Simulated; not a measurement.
# Structure of PtC

PtC in the cubic space group F4̄3m, a = 4.668 Å. This is the relaxed structure, by PBEsol.

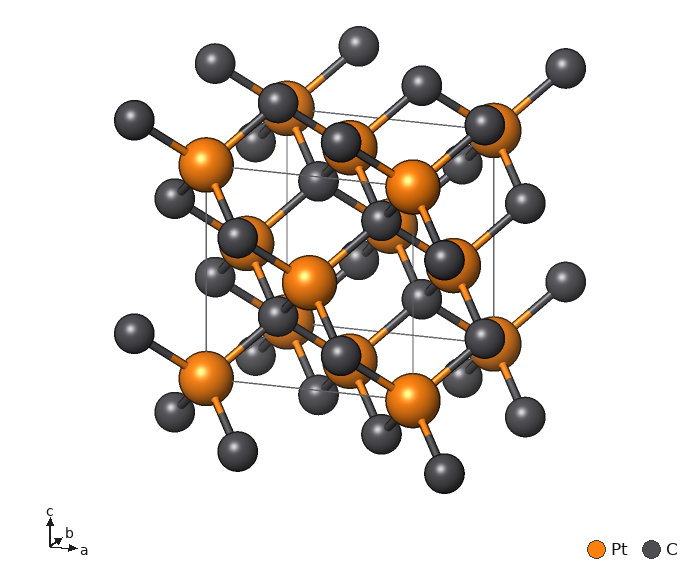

Thin lines mark the conventional cell. Atoms beyond the cell are drawn where they complete the neighbours of those inside.

Each Pt has four C neighbours, 2.02 Å away, at the corners of a regular tetrahedron. The PtC₄ tetrahedra share corners with one another. Each C is bound to four Pt. The bonds link all atoms into one three-dimensional net.

With 4 formula units in a cell of 101.7 Å³ the density is 13.52 g/cm³. The structure was constructed for the calculation and doesn't come from an experiment.

Measured cost: 9.8 s on 2 threads of Arm Neoverse V1, shared host (cell relaxation, PBEsol, PtC, 2 atoms, k-mesh 16×16×16, cutoff 420 eV).
